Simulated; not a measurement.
**Stack of 1T-SnSSe under alpha-Ga2Se3 ferroelectric layer, shifted by two thirds of the diagonal in a perpendicular field**

Aim: how the stack of 1T-SnSSe under alpha-Ga2Se3 ferroelectric layer, shifted by two thirds of the diagonal screens a field along its normal, and what the field does to its bands. A positive field points along +c.

Main program and level: unnamed code; plane-wave DFT, PBE-D3(BJ), built-in PAW (set soft_1); PAW set soft_1.

### Step 1. Set-up

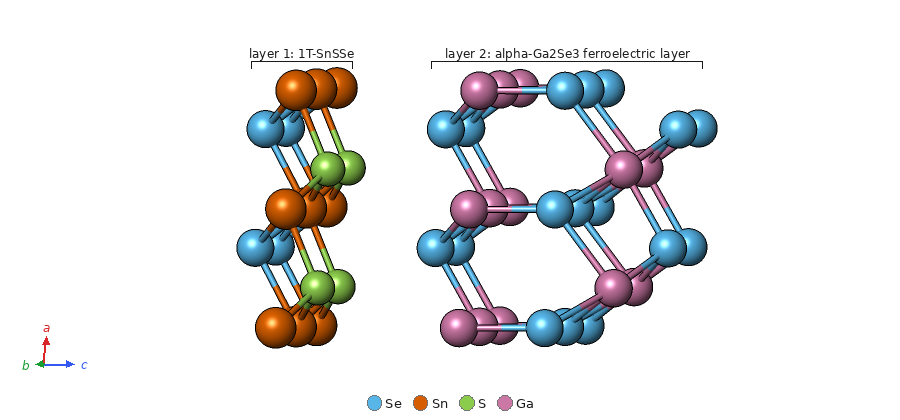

Start, viewed from the side, with the c axis across the page; selenium blue, tin orange, sulfur green, gallium pink. 2×2×1 cells are drawn. Some periodic images of atoms are drawn too.

The cell holds 8 atoms: 4 Se, 1 Sn, 1 S and 2 Ga. Its edges and angles: a = 3.812 Å, b = 3.812 Å, c = 54.368 Å, α = 90.0°, β = 90.0°, γ = 120.0°. Regions: layer 1: 1T-SnSSe, 3 atoms (1 Se, 1 Sn and 1 S); layer 2: alpha-Ga2Se3 ferroelectric layer, 5 atoms (3 Se and 2 Ga). Vacuum lies along c.

### Step 2. Relaxation

The starting cell is a guess, so the in-plane lattice and the atoms are relaxed first, with the slab cut off from its images along the normal.

input.yaml

```yaml
crystal:
  lattice:
    - [3.8125, 0.0, 0.0]
    - [-1.90625, 3.3017218519, 0.0]
    - [0.0, 0.0, 54.3680194621]
  atoms:
    - { symbol: Se, position: [0.6666666667, 0.3333333333, 0.3926940913] }
    - { symbol: Sn, position: [0.0, 0.0, 0.413909575] }
    - { symbol: S, position: [0.3333333333, 0.6666666667, 0.4303609227] }
    - { symbol: Se, position: [0.6666666667, 0.3333333333, 0.4864600786] }
    - { symbol: Ga, position: [0.0, 0.0, 0.5092587026] }
    - { symbol: Se, position: [0.0, 0.0, 0.553770164] }
    - { symbol: Ga, position: [0.3333333333, 0.6666666667, 0.5843144513] }
    - { symbol: Se, position: [0.6666666667, 0.3333333333, 0.6073059087] }
  periodic: [true, true, false]
kpoints:
  mp_grid: { grid: [12, 12, 1] }
hamiltonian:
  xc: pbe
  dispersion: d3bj
  pseudopotentials: { kind: paw, paw: { folder: soft_1 } }
scf:
  occupations: { method: fermi_dirac, width: 0.05 }
  convergence: { dr2_threshold: 1.0e-09 }
relax:
  f_tol: 0.004
  max_steps: 90
  cell: {}
output:
  write_potential: true
  write_density: true
  volumetric_format: npy
```

On the command line:

```console
$ dft run input.yaml --threads 4 --pin off --max-ram 6144MiB --backend cpu --events-out ev --progress --plain --runs-dir out
```

Numbers of over 12 decimals in the logs are rounded to 6 here.

Output:

```text
Warning: relax.cell: scf.convergence.dr2_threshold = 1e-9 eV is looser than the 1.70392922923e-10 eV advised for a relaxation that steers and ends on the stress (1e-10 eV for each atom of the cell: 8, times the square of relax.cell.stress_2d_tol = 0.05 N/m over 21.7 Å (the atoms' height at the walk's start and 5 Å past either face), 2.308e-2 GPa, over a crystal's default 0.05). What an SCF threshold leaves in a stress goes as its square root, and in the free energy as the threshold itself, and one threshold admits the most on a small cell: [figures from the program's tests cut] Set scf.convergence.dr2_threshold to 1.70392922923e-10 eV or tighter. [rest of the remark cut]
Engine: dft, x86_64-unknown-linux-gnu
Pseudopotentials: kind: paw
Pseudopotential: Se, paw, valence charge 16, recommended cutoff 420 eV (normal), soft_1/Se.paw
Pseudopotential: Sn, paw, valence charge 14, recommended cutoff 420 eV (normal), soft_1/Sn.paw
Pseudopotential: S, paw, valence charge 6, recommended cutoff 420 eV (normal), soft_1/S.paw
Pseudopotential: Ga, paw, valence charge 13, recommended cutoff 420 eV (normal), soft_1/Ga.paw
Functional definition: PBE
  parameter kappa = 0.804
  parameter beta = 0.066725
  exchange = pbe_x(kappa = kappa, mu = beta*pi^2/3)
  correlation = pbe_c(beta = beta)
Crystal: 8 atoms, lattice volume = 684.375 Å³
Basis set: ecut = 420 eV, 13357 PW (Γ), exchange–correlation on 54×54×750 points (8 copies of the dense FFT grid, shifted against one another)
Bands: 66, of which v1, the nominal top of the filled ones, is band 55 counted from 1 (54 counted from 0)
Symmetry: 6 space group operations
Space group: P3m1 (ITA 156), of the structure as read, at distance tolerance 8.8e-5 Å
k-points: 19 of 144 (time reversal used)
Non-local potential: Se, projectors of the file, l = 0: 2, l = 1: 2, l = 2: 3, l = 3: 1
Non-local potential: Sn, projectors of the file, l = 0: 2, l = 1: 2, l = 2: 2, l = 3: 1
Non-local potential: S, projectors of the file, l = 0: 2, l = 1: 2, l = 2: 1
Non-local potential: Ga, projectors of the file, l = 0: 2, l = 1: 2, l = 2: 3, l = 3: 1
PAW form: soft (Blöchl's): semilocal exchange-correlation on the pseudo side does not see the compensation charge
PAW one-centre angular grid: Se, 590 points (default); XC on 64 Gauss nodes
PAW one-centre angular grid: Sn, 590 points (default); XC on 64 Gauss nodes
PAW one-centre angular grid: S, 110 points (default); XC on 64 Gauss nodes
PAW one-centre angular grid: Ga, 590 points (default); XC on 64 Gauss nodes
Initial wavefunctions: pseudopotential atomic-orbital guess
Functional: x = pbe(κ = 0.804, μ = 0.219515), c = pbe(β = 0.066725)
SCF iter   1: F=—  HF=-36373.111492 eV  |F-HF|=—  |Δ(HF+E_count)|=         —  Δρ=2.11e-2  dr2=4.08e0  ethr=3.10e-3  ⟨swp⟩=15.2  Hψ=7456  notcnv=0  defer=10
preconditioner: auto → Resta (q_TF=auto, 2.012 Å⁻¹)  ε∞=1.7  [insulator: Δε(μ)=1.268 eV  Ē_g=14.580 eV  σ=0.050 eV  W_gap=1.00  n_scr=100 (ndim 8)  ℏωp=11.9 eV  f_vac=0.717  D(μ)=0.00/eV (n_scr^D=0)  ε∞_Penn≈1.7  vacuum switching on, ρ_ref=1.5e-2 e/Å³]
SCF iter   2: F=—  HF=-36372.534126 eV  |F-HF|=—  |Δ(HF+E_count)|=   5.77e-1  Δρ=1.11e-2  dr2=2.28e1  ethr=3.10e-3  ⟨swp⟩=4.1  Hψ=2456  notcnv=0  defer=89  recentre
preconditioner: auto → LDOS  [metal: Δε(μ)=0.036 eV  Ē_g=12.759 eV  σ=0.050 eV  W_gap=0.18  n_scr=100 (ndim 8)  ℏωp=11.0 eV  f_vac=0.719  D(μ)=4.02/eV (n_scr^D=16)  β→1.0]
SCF iter   3: F=—  HF=-36372.289623 eV  |F-HF|=—  |Δ(HF+E_count)|=   2.45e-1  Δρ=1.14e-2  dr2=1.10e0  ethr=3.10e-3  ⟨swp⟩=3.7  Hψ=1886  notcnv=0  defer=73
SCF iter   4: F=—  HF=-36372.288580 eV  |F-HF|=—  |Δ(HF+E_count)|=   1.04e-3  Δρ=5.04e-3  dr2=1.18e0  ethr=1.00e-3  ⟨swp⟩=4.0  Hψ=2478  notcnv=0  defer=97
SCF iter   5: F=—  HF=-36372.080600 eV  |F-HF|=—  |Δ(HF+E_count)|=   2.08e-1  Δρ=1.32e-3  dr2=8.17e-2  ethr=1.00e-3  ⟨swp⟩=4.0  Hψ=2132  notcnv=0  defer=97
SCF iter   6: F=—  HF=-36372.067413 eV  |F-HF|=—  |Δ(HF+E_count)|=   1.32e-2  Δρ=5.60e-4  dr2=1.17e-2  ethr=7.43e-5  ⟨swp⟩=3.9  Hψ=2442  notcnv=0  defer=86
SCF iter   7: F=—  HF=-36372.067667 eV  |F-HF|=—  |Δ(HF+E_count)|=   2.54e-4  Δρ=3.66e-4  dr2=6.50e-3  ethr=1.06e-5  ⟨swp⟩=3.8  Hψ=2408  notcnv=0  defer=84
SCF iter   8: F=—  HF=-36372.067360 eV  |F-HF|=—  |Δ(HF+E_count)|=   3.07e-4  Δρ=1.72e-4  dr2=8.93e-4  ethr=5.91e-6  ⟨swp⟩=2.7  Hψ=1593  notcnv=0  defer=84
SCF iter   9: F=—  HF=-36372.067359 eV  |F-HF|=—  |Δ(HF+E_count)|=   1.60e-6  Δρ=6.51e-5  dr2=2.93e-4  ethr=8.12e-7  ⟨swp⟩=3.1  Hψ=2109  notcnv=0  defer=84
SCF iter  10: F=—  HF=-36372.067339 eV  |F-HF|=—  |Δ(HF+E_count)|=   2.00e-5  Δρ=2.78e-5  dr2=6.97e-6  ethr=2.67e-7  ⟨swp⟩=2.6  Hψ=1682  notcnv=0  defer=84
SCF iter  11: F=—  HF=-36372.067254 eV  |F-HF|=—  |Δ(HF+E_count)|=   8.47e-5  Δρ=1.11e-5  dr2=1.88e-6  ethr=6.33e-9  ⟨swp⟩=3.4  Hψ=2713  notcnv=0  defer=84
SCF iter  12: F=—  HF=-36372.067254 eV  |F-HF|=—  |Δ(HF+E_count)|=   2.19e-8  Δρ=4.29e-6  dr2=2.31e-7  ethr=1.70e-9  ⟨swp⟩=3.5  Hψ=2490  notcnv=0  defer=84
SCF iter  13: F=—  HF=-36372.067254 eV  |F-HF|=—  |Δ(HF+E_count)|=   1.52e-8  Δρ=1.62e-6  dr2=1.86e-8  ethr=2.10e-10  ⟨swp⟩=3.1  Hψ=2151  notcnv=0  defer=84
SCF iter  14: F=—  HF=-36372.067254 eV  |F-HF|=—  |Δ(HF+E_count)|=   2.30e-8  Δρ=6.58e-7  dr2=3.17e-9  ethr=1.69e-11  ⟨swp⟩=2.8  Hψ=2333  notcnv=0  defer=84
SCF iter  15: F=-36372.067254 eV  HF=-36372.067254 eV  |F-HF|=1.92e-9  |Δ(HF+E_count)|=   4.50e-9  Δρ=2.30e-7  dr2=8.69e-10  ethr=1.00e-12  ⟨swp⟩=12.8  Hψ=9529  notcnv=0
SCF 1 converged in 15 iterations: F = -36372.067254 eV  dr2 = 8.69e-10
  greatest PAW one-centre occupation: 1.000 electrons in one spin orbital (limit 2), on the Se atom at site 0 (counted from 0), in its partial waves of l = 2
relax step   1: F+E_penalty+E_count = -36372.06725403 eV  Δ(F+E_penalty+E_count) = +0.000e0 eV  max|allowed force component| = 4.802e0 eV/Å  Δτ_max = 0.0000 Å  P = +14.868 N/m  Ω = 684.375 Å³  fix = [c, alpha, beta]  reactions: c +0.000 N/m  (15 SCF iters, accepted)
Crystal: 8 atoms, lattice volume = 691.524 Å³
Basis set: ecut = 420 eV, 13501 PW (Γ), exchange–correlation on 54×54×750 points (8 copies of the dense FFT grid, shifted against one another)
Initial density: handed on by an earlier stage of this run
Initial wavefunctions: those handed on with the density
iter 1 solved again at ethr=1.09e-4 eV; its pass at ethr=3.10e-3 eV (dr2=1.20e-1 eV) is discarded
SCF iter   1: F=—  HF=-36373.629142 eV  |F-HF|=—  |Δ(HF+E_count)|=         —  Δρ=3.55e-3  dr2=1.18e-1  ethr=1.09e-4  ⟨swp⟩=5.1  Hψ=7012  notcnv=0  defer=1
[...]
relax step   5: F+E_penalty+E_count = -36374.57805866 eV  Δ(F+E_penalty+E_count) = -3.242e-3 eV  max|allowed force component| = 9.068e-2 eV/Å  Δτ_max = 0.1949 Å  P = -0.430 N/m  Ω = 672.668 Å³  energy of the carried Pulay correction = +4.788e-4 eV  fix = [c, alpha, beta]  reactions: c -0.000 N/m  (12 SCF iters, accepted)
relax step   6: F+E_penalty+E_count = -36374.52127980 eV  Δ(F+E_penalty+E_count) = +5.678e-2 eV  max|allowed force component| = 8.041e-1 eV/Å  Δτ_max = 0.0686 Å  P = -0.406 N/m  Ω = 671.595 Å³  energy of the carried Pulay correction = +5.231e-4 eV  fix = [c, alpha, beta]  (11 SCF iters, rejected (line search))
relax step   7: F+E_penalty+E_count = -36374.58118785 eV  Δ(F+E_penalty+E_count) = -3.129e-3 eV  max|allowed force component| = 3.863e-2 eV/Å  Δτ_max = 0.0332 Å  P = -0.171 N/m  Ω = 670.313 Å³  energy of the carried Pulay correction = +5.761e-4 eV  fix = [c, alpha, beta]  reactions: c -0.000 N/m  (11 SCF iters, accepted)
relax step   8: F+E_penalty+E_count = -36374.58259876 eV  Δ(F+E_penalty+E_count) = -1.411e-3 eV  max|allowed force component| = 3.026e-2 eV/Å  Δτ_max = 0.0610 Å  P = +0.072 N/m  Ω = 669.975 Å³  energy of the carried Pulay correction = +5.901e-4 eV  fix = [c, alpha, beta]  reactions: c +0.000 N/m  (11 SCF iters, accepted)
relax step   9: F+E_penalty+E_count = -36374.58271793 eV  Δ(F+E_penalty+E_count) = -1.192e-4 eV  max|allowed force component| = 5.925e-3 eV/Å  Δτ_max = 0.0043 Å  P = +0.005 N/m  Ω = 670.314 Å³  energy of the carried Pulay correction = +5.760e-4 eV  fix = [c, alpha, beta]  reactions: c +0.000 N/m  (7 SCF iters, accepted)
relax step  10: F+E_penalty+E_count = -36374.58271849 eV  Δ(F+E_penalty+E_count) = -5.652e-7 eV  max|allowed force component| = 1.560e-3 eV/Å  Δτ_max = 0.0009 Å  P = -0.005 N/m  Ω = 670.403 Å³  energy of the carried Pulay correction = +5.724e-4 eV  fix = [c, alpha, beta]  reactions: c -0.000 N/m  (5 SCF iters, accepted)
Initial wavefunctions: pseudopotential atomic-orbital guess (no wavefunctions were taken with the density)
iter 1 solved again at ethr=1.86e-6 eV; its pass at ethr=3.10e-3 eV (dr2=2.04e-3 eV) is discarded
SCF iter   1: F=—  HF=-36374.582197 eV  |F-HF|=—  |Δ(HF+E_count)|=         —  Δρ=1.15e-5  dr2=4.01e-7  ethr=1.86e-6  ⟨swp⟩=5.3  Hψ=11589  notcnv=0  defer=1
eigensolver tolerance schedule: the retry pair's looser diagonalisation over-reported the residual by 5094.17 of it (diagonalisation noise at an unbounded share of the residual, at the tolerance the schedule requests for it); recorded, not acted on — ethr = c·dr2/N_el stays at c = 1.0e-1
SCF iter   2: F=—  HF=-36374.582179 eV  |F-HF|=—  |Δ(HF+E_count)|=   1.78e-5  Δρ=1.17e-5  dr2=1.11e-6  ethr=3.65e-10  ⟨swp⟩=6.3  Hψ=4640  notcnv=0
SCF iter   3: F=—  HF=-36374.582178 eV  |F-HF|=—  |Δ(HF+E_count)|=   5.39e-7  Δρ=3.59e-6  dr2=1.83e-7  ethr=3.65e-10  ⟨swp⟩=3.6  Hψ=2535  notcnv=0
SCF iter   4: F=—  HF=-36374.582178 eV  |F-HF|=—  |Δ(HF+E_count)|=   7.66e-8  Δρ=7.28e-7  dr2=2.02e-8  ethr=1.66e-10  ⟨swp⟩=3.0  Hψ=2197  notcnv=0
SCF iter   5: F=—  HF=-36374.582178 eV  |F-HF|=—  |Δ(HF+E_count)|=  9.17e-10  Δρ=2.64e-7  dr2=2.38e-9  ethr=1.83e-11  ⟨swp⟩=2.9  Hψ=1903  notcnv=0
SCF iter   6: F=-36374.582178 eV  HF=-36374.582178 eV  |F-HF|=8.66e-10  |Δ(HF+E_count)|=  9.31e-10  Δρ=7.86e-8  dr2=5.73e-11  ethr=1.00e-12  ⟨swp⟩=17.6  Hψ=10422  notcnv=0
SCF 11 converged in 6 iterations: F = -36374.582178 eV  dr2 = 5.73e-11
relax step  11: F+E_penalty+E_count = -36374.58217836 eV  Δ(F+E_penalty+E_count) = +5.401e-4 eV  max|allowed force component| = 1.533e-3 eV/Å  Δτ_max = 0.0000 Å  P = -0.006 N/m  Ω = 670.403 Å³  fix = [c, alpha, beta]  reactions: c -0.000 N/m  stress off target by 6.38e-3 N/m on what of the cell is left free  SCF on the basis re-selected at this cell (its energy is not comparable with the rows above)  (6 SCF iters)
basis re-selected at this cell: Δ(F+E_penalty+E_count) = +5.401e-4 eV, ΔP = -0.002 N/m vs the last step (what re-selecting the basis moved, of the pressure what is left beyond the Pulay correction that the steps carried, after the strain that the cell walked since its last selection, with what the two solves' SCF thresholds leave and, on support functions, any second-order correction that the steps lacked; it is no m [...]
WARN: The output density's exchange-correlation potential varies sharply where the density is thin. Do not read a vacuum level from v_tot or v_xc, or from such a field of the output density. On a cell that repeats whose density bears no net charge and no dipole along the vacuum's axis use v_es (v_loc + v_h of the components); under efield.dipole_correction with no amplitude use v_es + v_field, which holds any externa [...]
SCF converged after 6 iterations
Free energy (F): -36374.582178 eV
Harris-Foulkes:  -36374.582178 eV  (|F-HF|=8.66e-10)
Internal energy: -36374.574317 eV  (E = F + TS)
E sigma→0 (E₀):  -36374.578248 eV
Entropy (-TS):   -0.007861 eV (-0.983 meV/atom)
Fermi energy:    -5.492672 eV
--- Per-component energies (eV) ---
  E_band       = -3243.974163
  E_kinetic    = 939.275095
  E_local      = -779993.819346  (includes V_loc(G=0)·N_el)
  E_nonlocal   = -1421.763016
  E_hartree    = 389887.640431
  E_xc         = -679.824476
  E_vxc        = -634.026016  (∫ρ·V_xc dr)
  E_paw        = -17486.892233  (= ΣΔE_a)
  E_vpaw       = -1908.922872  (= ΣTr[D̂ρ^β])
  E_aug_tail   = -0.001612  (compensation charges beyond the density's cutoff)
  E_ewald      = 372383.126647
  E_disp       = -2.315808  (pairwise vdW)
  E_smearing   = -0.007861  (= −TS)
  E_closure    = 0.000000  (closes the sum)
  Σ components = -36374.582178   (vs F -36374.582178, Δ=0.00e0)
--- Forces (eV/Å), atoms counted from 1 ---
  atom   1  Se     0.00000000    -0.00000000     0.00153234
  atom   2  Sn     0.00000000    -0.00000000    -0.00049933
  atom   3  S      0.00000000     0.00000000    -0.00084037
  atom   4  Se     0.00000000    -0.00000000     0.00018045
  atom   5  Ga    -0.00000000     0.00000000     0.00034689
  atom   6  Se     0.00000000    -0.00000000    -0.00113966
  atom   7  Ga    -0.00000000     0.00000000     0.00101250
  atom   8  Se     0.00000000     0.00000000    -0.00059435
  max |Σ_I F_I| component: 1.52e-6 eV/Å
--- 2D stress c σ (N/m, compression-positive) ---
       -0.006377      -0.000000      -0.000000
       -0.000000      -0.006377      -0.000000
       -0.000000      -0.000000      -0.000000
  P = ½ c Tr σ = -0.0064 N/m
--- Band table (eV; the first three rows and the last of 19) ---
  k-point 0: bands = [... 51 lower, -5.8869, -5.8869, -5.7508, -5.7508, -4.8868, -4.0457, -3.4306, -3.2219, ... 7 higher]
  k-point 1: bands = [... 51 lower, -6.5051, -6.1937, -5.9792, -5.5959, -4.4848, -3.7721, -3.0208, -2.7959, ... 7 higher]
  k-point 2: bands = [... 51 lower, -6.6318, -6.5628, -6.5124, -5.5566, -4.2261, -3.4441, -2.7433, -2.3828, ... 7 higher]
  k-point 18: bands = [... 51 lower, -7.6305, -7.5043, -7.2015, -6.1374, -4.5555, -3.5896, -2.9901, -1.5344, ... 7 higher]
  the weakly bound empty levels are not read free of the cell's end (no_gap_told)
--- Relaxed structure (10 steps of the walk, 9 accepted, 1 SCFs on fresh bases) ---
  F+E_penalty+E_count = -36374.58217836 eV   max|allowed force component| = 1.533e-3 eV/Å   (the final SCF, on the basis selected at the relaxed cell)
  cell:  # Å, volume = 670.4028 Å³
    - [3.773383, 0, 0]
    - [-1.886691, 3.267845, 0]
    - [0, 0, 54.3680194621]
  atoms:
    - { symbol: Se, position: [0.666667, 0.333333, 0.380822] }
    - { symbol: Sn, position: [1.7347234759768065e-17, -9.25185853848912e-17, 0.410402] }
    - { symbol: S, position: [0.333333, 0.666667, 0.437228] }
    - { symbol: Se, position: [0.666667, 0.333333, 0.490723] }
    - { symbol: Ga, position: [1.734723475976807e-17, -9.251858538489118e-17, 0.511850] }
    - { symbol: Se, position: [1.734723475976807e-17, -9.251858538489118e-17, 0.555068] }
    - { symbol: Ga, position: [0.333333, 0.666667, 0.584336] }
    - { symbol: Se, position: [0.666667, 0.333333, 0.607645] }
```

The job ended after 5.7 min (4 threads of Intel Xeon Platinum 8259CL at 2.50GHz (Skylake/Cascade Lake), shared host; peak memory 1.9 GiB).

Step by step:

```csv
step,energy less that of the first step (eV),largest force component (eV/Å),volume (Å³)
1,0.0000,4.8018,684.37
2,-1.5377,3.1629,691.52
3,-2.3158,1.2599,687.46
4,-2.5076,0.1983,670.94
5,-2.5108,0.0907,672.67
6,-2.4540,0.8041,671.59
7,-2.5139,0.0386,670.31
8,-2.5153,0.0303,669.97
9,-2.5155,0.0059,670.31
10,-2.5155,0.0016,670.40
11*,-2.5149,0.0015,670.40
```

Relaxation steps marked * repeat the geometry before them on a plane-wave basis chosen anew for their cell, so energy and pressure can jump there. Relaxation step 6 was tried and not accepted.

Forces are held to the 6 operations that the run works with; a distortion that breaks them can't arise in this run.

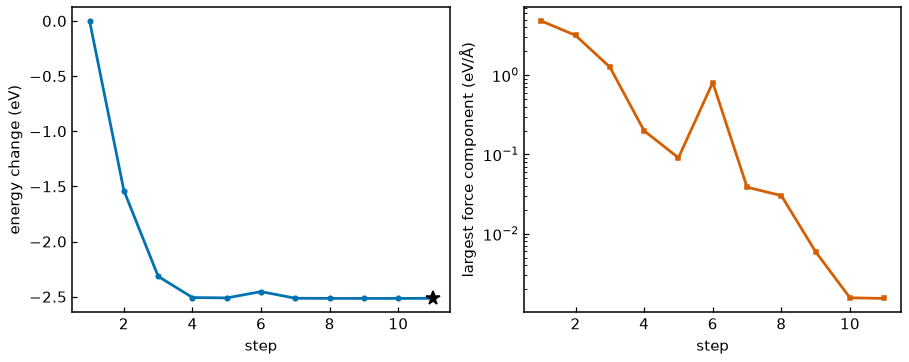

Energy and largest force along the relaxation. Stars mark steps on a basis chosen anew.

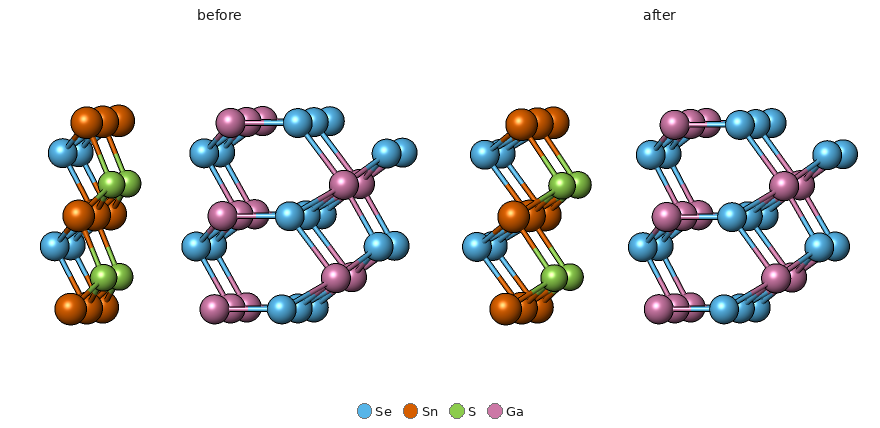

The structure before and after the relaxation, drawn at the same scale.

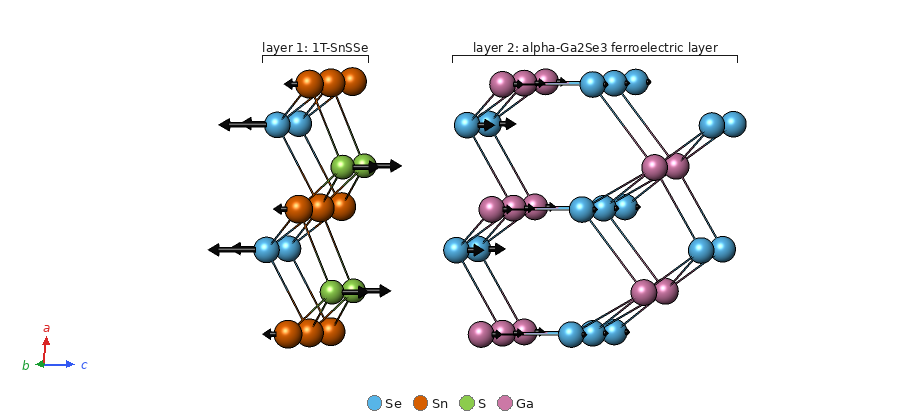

Displacements in the relaxation, exaggerated, measured against the changing cell; the longest in the cell stands for 0.65 Å. 2×2×1 cells are drawn. Some periodic images of atoms are drawn too.

```csv
cell as run,before,after,change
a (Å),3.812,3.773,-1.0 %
b (Å),3.812,3.773,-1.0 %
```

The atoms that moved most (Å, along periodic axes as changes of fractional coordinates times the final cell, across vacuum about the mean position):

```csv
atom,dx,dy,dz,length
Se1,0.000,0.000,-0.645,0.645
S3,0.000,0.000,0.373,0.373
Se4,0.000,0.000,0.232,0.232
Sn2,0.000,0.000,-0.191,0.191
Ga5,0.000,0.000,0.141,0.141
Se6,0.000,0.000,0.071,0.071
Se8,0.000,0.000,0.018,0.018
```

Numbers from this step:

```
energy at zero smearing : -36374.5782 eV
```

The lattice constant a goes from 3.812 to 3.773 Å.

[end of part 1 of 2]

[Logs are printed without paths, hosts, clocks, repeated set-up lines and the standing remarks that a program may print on its own settings, such as how far it seeks lower states.]

[Hosts, paths, dates, database ids (printed as entryN), source tags and the programs' standing remarks are cut or masked in the printed files.]

[Maps of the electrostatic potential energy from the program leave out the sawtooth potential of an applied field or a dipole correction, so their vacuum need not be flat; planar profiles and work functions include it.]
